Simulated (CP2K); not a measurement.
# Near-edge X-ray absorption of protonated methanol by TDDFT, part 3 of 3

Aim: the absorption lines of gas-phase protonated methanol (C K and O K edges), atom by atom, and how they depend on functional, basis and the core-level correction.

CP2K 2026.2; core excitations of protonated methanol by linear-response TDDFT with core-valence separation.

So far. Step 9 (Another basis, C K edge): Against PBEh(45%) in aug-cc-pVTZ, the leading line moves by -0.01 eV, to 282.77 eV. Step 10 (Another basis, O K edge): Against PBEh(45%) in aug-cc-pVTZ, the leading line moves by +0.31 eV, to 534.14 eV.

### 11. Another basis, C K edge

Level of this step: core excitations by linear-response TDDFT with core-valence separation, all-electron GAPW, PBEh(45%) (CP2K).

Changed: basis from aug-cc-pVTZ to 6-31G*.

File run.inp:

```
&GLOBAL
  PROJECT mol
  RUN_TYPE ENERGY
  PRINT_LEVEL LOW
  PREFERRED_DIAG_LIBRARY SCALAPACK
&END GLOBAL
&FORCE_EVAL
  &DFT
    BASIS_SET_FILE_NAME EMSL_BASIS_SETS
    POTENTIAL_FILE_NAME POTENTIAL
    AUTO_BASIS RI_XAS MEDIUM
    CHARGE 1
    &MGRID
      CUTOFF 300
      REL_CUTOFF 50
      NGRIDS 5
    &END MGRID
    &QS
      METHOD GAPW
    &END QS
    &POISSON
      PERIODIC NONE
      PSOLVER WAVELET
    &END POISSON
    &SCF
      SCF_GUESS ATOMIC
      EPS_SCF 1.0E-07
      MAX_SCF 60
    &END SCF
    &XC
      &XC_FUNCTIONAL
        &HYB_GGA_XC_PBEH
          _BETA 0.45
        &END HYB_GGA_XC_PBEH
      &END XC_FUNCTIONAL
      &HF
        FRACTION 0.45
        &MEMORY
          MAX_MEMORY 3600
        &END MEMORY
      &END HF
    &END XC
    &XAS_TDP
      &DONOR_STATES
        DEFINE_EXCITED BY_INDEX
        ATOM_LIST 1
        STATE_TYPES 1s
        N_SEARCH 2
        LOCALIZE
      &END DONOR_STATES
      TAMM_DANCOFF T
      N_EXCITED 30
      GRID C 150 200
      &KERNEL
        RI_REGION 3
        &XC_FUNCTIONAL
          &HYB_GGA_XC_PBEH
            _BETA 0.45
          &END HYB_GGA_XC_PBEH
        &END XC_FUNCTIONAL
        &EXACT_EXCHANGE
          FRACTION 0.45
        &END EXACT_EXCHANGE
      &END KERNEL
    &END XAS_TDP
    &LOCALIZE
    &END LOCALIZE
  &END DFT
  &SUBSYS
    &CELL
      ABC 11 11 11
      PERIODIC NONE
    &END CELL
    &TOPOLOGY
      &CENTER_COORDINATES
      &END CENTER_COORDINATES
    &END TOPOLOGY
    &COORD
      C    -0.600517    0.172694   -0.183269
      O     0.870217   -0.206563   -0.000112
      H    -0.979641   -0.554965   -0.904398
      H    -0.568895    1.181478   -0.601361
      H    -1.093091    0.119493    0.791435
      H     1.001485   -1.127841    0.321595
      H     1.370443    0.415705    0.576112
    &END COORD
    &KIND C
      BASIS_SET 6-31G*
      POTENTIAL ALL
    &END KIND
    &KIND O
      BASIS_SET 6-31G*
      POTENTIAL ALL
    &END KIND
    &KIND H
      BASIS_SET 6-31G*
      POTENTIAL ALL
    &END KIND
  &END SUBSYS
&END FORCE_EVAL
```

The run is started by

```sh
OMP_NUM_THREADS=2 cp2k.psmp -i run.inp -o run.out
```

Numbers of over 12 decimals in the logs are rounded to 6 here.

Output:

```text
 [... SCF ...]
 Total energy:                                              -115.885175
 [...]
  # Start of calculations for donor state of type 1s for atom   1 of kind C
    The following localized MO(s) have been associated with the donor state(s)
    based on the overlap with the components of a minimal STO basis:
                                             Spin   MO index     overlap(sum)
                                                1          2          0.99824
    The next best overlap for spin 1 is 0.00000 for MO with index    1
    Mulliken population analysis retricted to the associated MO(s) yields:
                                                  Spin  MO index     charge
                                                     1         2      0.999
    Calculations done:
    First singlet XAS excitation energy (eV):                282.866288
  !===========================================================================!
  !     End of TDDFPT driven X-rays absorption spectroscopy calculations      !
  !===========================================================================!
 ENERGY| Total FORCE_EVAL ( QS ) energy [hartree]           -115.885175
```

The job ended after 11 s (2 threads of Arm Neoverse V2, shared host; peak memory 0.96 GiB; 18 s of CPU time).

Against PBEh(45%) in aug-cc-pVTZ, the leading line moves by +0.09 eV, to 282.87 eV. The next line of C1 over the strength cut lies 4.49 eV higher, against 3.66.

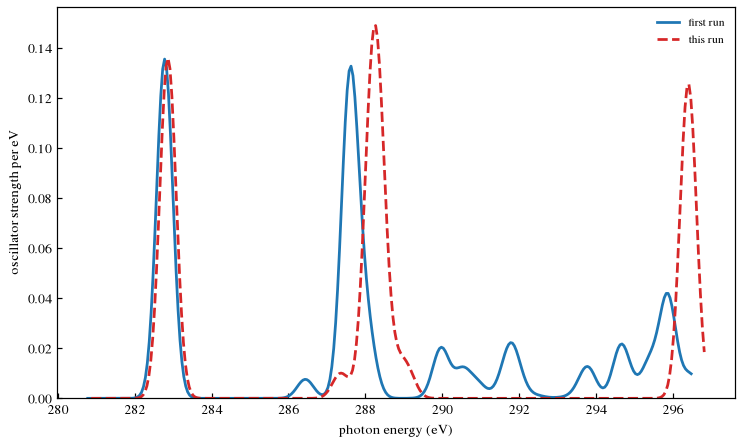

This run beside the first.

### 12. The C K edge level by level

| level | exact exchange (%) | C1 (eV) |
| --- | --- | --- |
| PBEh(45%) | 45 | 282.78 |
| BHandHLYP | 50 | 284.67 |
| PBEh(45%) + GW2X | 45 | 288.98 |

Leading lines.

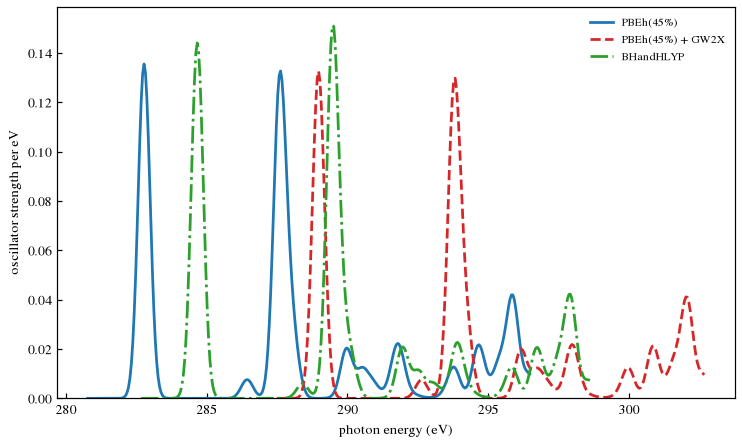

The spectrum at each level.

### 13. The O K edge level by level

| level | exact exchange (%) | O2 (eV) |
| --- | --- | --- |
| PBEh(45%) | 45 | 533.83* |
| PBEh(60%) | 60 | 539.58* |
| PBEh(45%) + GW2X | 45 | 538.20* |

Leading lines; a star marks one with a weaker line over the strength cut below it.

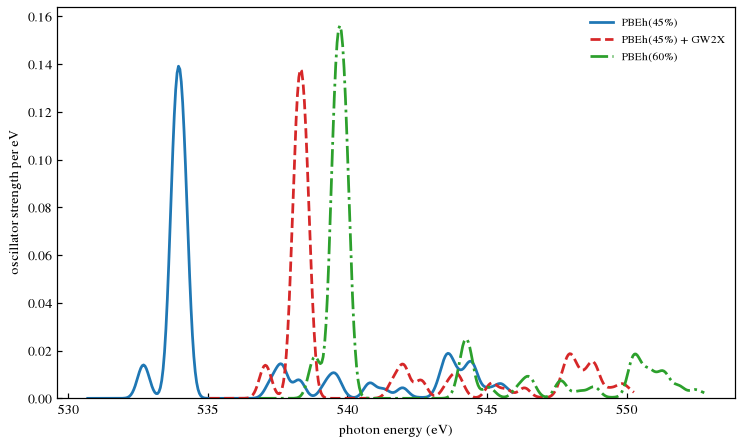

The spectrum at each level.

### 14. Summary of results

```json
{
  "C 1s ionisation energy, PBEh(45%) + GW2X": "C1 300.28 eV",
  "O 1s ionisation energy, PBEh(45%) + GW2X": "O2 547.50 eV",
  "C K edge, leading lines, PBEh(45%) + GW2X": "C1 288.98 eV",
  "O K edge, leading lines, PBEh(45%) + GW2X": "O2 538.20 eV"
}
```

At the C K edge the leading line of C1 moves from 282.8 eV (PBEh(45%)) to 284.7 eV (BHandHLYP); with GW2X it lies at 289.0 eV (PBEh(45%)). Lines are vertical, at one geometry, with no vibrational structure. GW2X ionisation energies and lines can be off by 1 to 2 eV either way, and a good line position may hide errors that cancel. These values hold no scalar relativity, about 0.1 eV for C 1s. Rydberg lines, and the discretised continuum above threshold, depend on the basis and the box. The ion (charge +1) is isolated, with no counter-ion or solvent.

[Banner, clock and machine lines of the logs are left out without a mark of their own.]

[Logs are printed without paths, hosts, clocks, repeated set-up lines and the standing remarks that a program may print on its own settings, such as how far it seeks lower states.]

[Hosts, paths, dates, database ids (printed as entryN), source tags and the programs' standing remarks are cut or masked in the printed files.]
